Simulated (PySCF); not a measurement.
**C₂H₇NS₂Si: NMR shielding calculation**

System: C₂H₇NS₂Si, SMILES N[SiH]1SCCS1.
Method: GIAO PBE0/pcSseg-1 NMR shielding, non-relativistic, gas phase (PySCF 2.14.0).

The geometry comes from this level: GFN2-xTB. Figures and captions count atoms from 1; the log counts them from 0 in places.

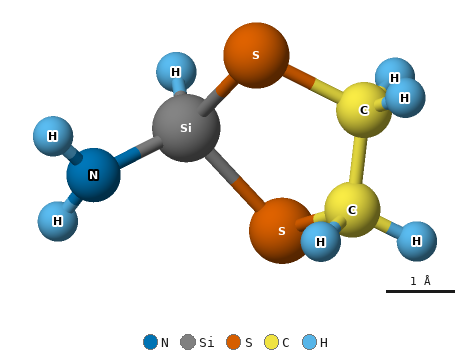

*The input geometry (ball-and-stick view, seen at a tilt).*

Bond lengths as drawn: C–C 1.51 Å, C–H 1.09 Å, C–S 1.83 Å, H–N 1.01 Å, H–Si 1.46 Å, N–Si 1.71 Å and S–Si 2.14 Å.

The input:
```
{"job": {"kind": "nmr", "xc": "PBE0", "basis": "pcSseg-1"}, "charge": 0, "multiplicity": 1}
N      2.434561     0.083196    -0.444668
Si     1.159590    -0.103982     0.684040
S     -0.140598    -1.691990     0.060860
C     -1.399610    -0.578253    -0.653129
C     -1.646124     0.609688     0.246527
S     -0.127157     1.597824     0.464062
H      2.931811     0.958142    -0.484440
H      3.053184    -0.691149    -0.624215
H      1.458753    -0.320138     2.092603
H     -2.306990    -1.171202    -0.765797
H     -1.048558    -0.260407    -1.635060
H     -1.985460     0.291002     1.232773
H     -2.387791     1.277756    -0.191285
```

The first line tells a small driver script what to run in PySCF; the rest is the geometry in Å.

Run on 1 CPU thread, shared host.

Launch command:
```bash
OMP_NUM_THREADS=1 python <driver script> task.json out
```

Output:
```
coarse grid: 12448 points
cycle   1  E = -1220.4338297527  dE =  6.995e-01  |g| = 4.476e-01  |ddm| = 3.423e+00
cycle   2  E = -1220.4137129186  dE =  2.012e-02  |g| = 5.569e-01  |ddm| = 9.998e-01
cycle   3  E = -1220.4811614616  dE = -6.745e-02  |g| = 6.211e-02  |ddm| = 5.845e-01
cycle   4  E = -1220.4820420186  dE = -8.806e-04  |g| = 2.411e-02  |ddm| = 1.021e-01
cycle   5  E = -1220.4821680337  dE = -1.260e-04  |g| = 4.204e-03  |ddm| = 3.107e-02
cycle   6  E = -1220.4821721733  dE = -4.140e-06  |g| = 1.767e-03  |ddm| = 7.854e-03
final grid: 106432 points
cycle   7  E = -1220.5181397063  dE = -1.866e-05  |g| = 9.517e-03  |ddm| = 2.661e-02
cycle   8  E = -1220.5181165036  dE =  2.320e-05  |g| = 1.352e-02  |ddm| = 2.033e-02
cycle   9  E = -1220.5181609242  dE = -4.442e-05  |g| = 7.171e-04  |ddm| = 1.275e-02
cycle  10  E = -1220.5181610526  dE = -1.284e-07  |g| = 1.506e-04  |ddm| = 1.030e-03
cycle  11  E = -1220.5181610579  dE = -5.285e-09  |g| = 6.209e-05  |ddm| = 2.118e-04
cycle  12  E = -1220.5181610587  dE = -7.667e-10  |g| = 1.999e-05  |ddm| = 6.159e-05
```

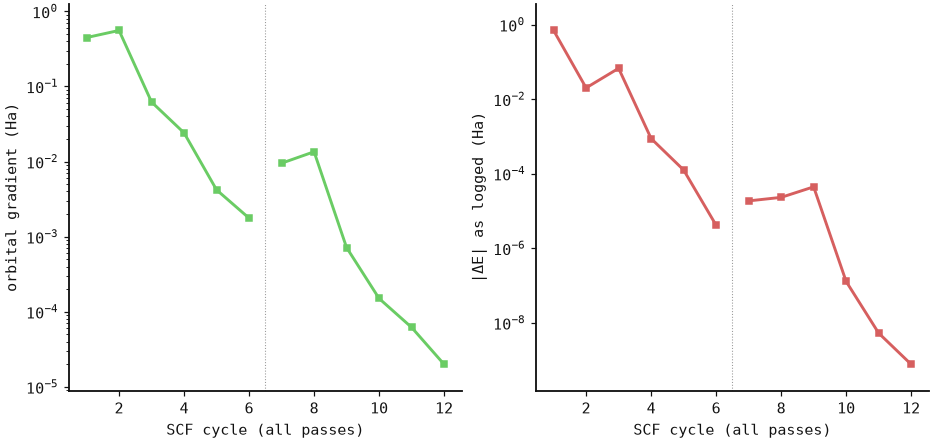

*Convergence of the self-consistent field: orbital gradient and size of the energy change against the SCF cycle. The dotted line marks the change from a coarse to the final integration grid.*

The first 6 cycles use a coarse grid, the final grid takes over at cycle 7, and the field converges after 12 cycles in all.

```
converged SCF energy = -1220.5181610587

GIAO shielding tensors (ppm)
atom      isotropic    diamagn.    paramagn.     s11        s22        s33       span
  0 N      233.485     315.721     -82.236    208.021    238.223    254.210     46.189
  1 Si     329.584     878.208    -548.624    269.612    345.837    373.304    103.692
  2 S      577.805    1058.227    -480.422    454.746    565.067    713.600    258.854
  3 C      146.625     251.182    -104.556    116.940    153.650    169.286     52.345
  4 C      143.357     251.208    -107.852    106.902    152.938    170.230     63.329
  5 S      598.852    1058.429    -459.576    503.787    537.270    755.500    251.713
  6 H       30.797      29.511       1.287     23.083     27.191     42.117     19.034
  7 H       30.761      29.132       1.629     23.180     26.454     42.649     19.469
  8 H       25.480      27.912      -2.432     21.216     22.917     32.307     11.091
  9 H       28.711      29.943      -1.232     21.929     26.764     37.440     15.511
 10 H       28.798      31.049      -2.250     23.450     26.468     36.477     13.027
 11 H       28.961      30.611      -1.650     23.063     26.812     37.008     13.945
 12 H       28.581      29.941      -1.360     21.612     26.664     37.467     15.855
```

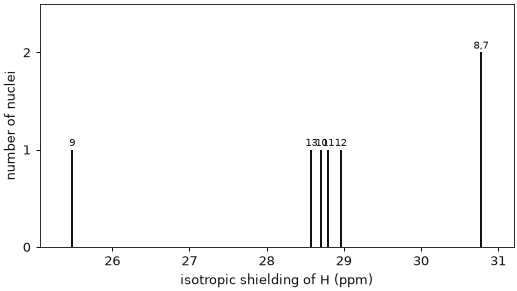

*Isotropic shieldings of the hydrogen nuclei in this fixed geometry, labelled by atom number; shielding grows to the right, so chemical shift grows to the left.*

The least shielded is H9 (25.5 ppm), the most shielded H7 (30.8 ppm).

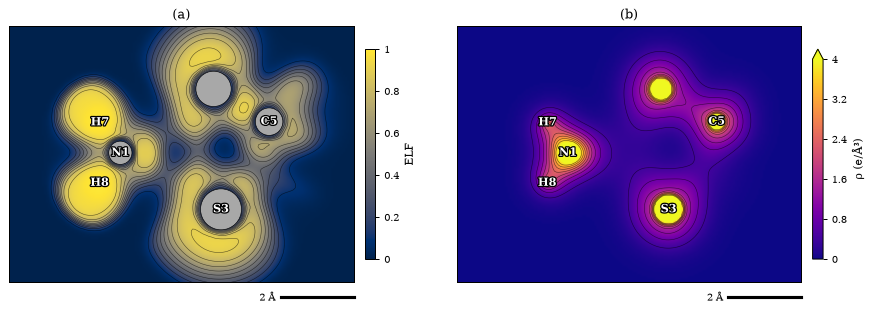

*(a) electron localisation function; (b) total electron density on the plane of atoms H7, N1 and H8. Grey discs, where drawn, cover atomic cores.*

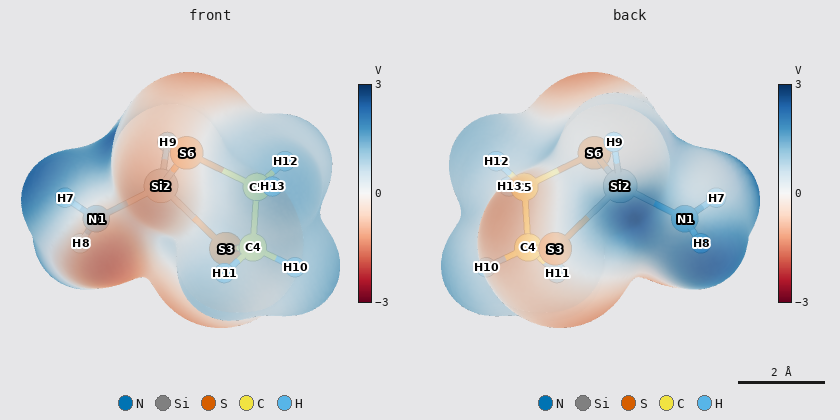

*The electrostatic potential painted on the density surface at 0.004 e/bohr³, seen at a tilt and from behind; the colour scale runs from red (negative) to blue (positive).*

A positive charge is drawn to the negative regions and a negative charge to the positive ones.

Summary:

| quantity | value |
| --- | --- |
| outcome | converged |
| total energy | −1220.518161 hartree |
| HOMO | −6.89 eV |
| LUMO | −0.11 eV |
| dipole moment | 0.81 D |
| isotropic shielding, N | 233.5 ppm |
| isotropic shielding, Si | 329.6 ppm |
| isotropic shielding, S | 577.8 to 598.9 ppm |
| isotropic shielding, C | 143.4 to 146.6 ppm |
| isotropic shielding, H | 25.5 to 30.8 ppm |
| wall time | 27 s |
| peak memory | 0.73 GiB |

Hardware used: one thread of Arm Neoverse V1. The machine was shared with other jobs.
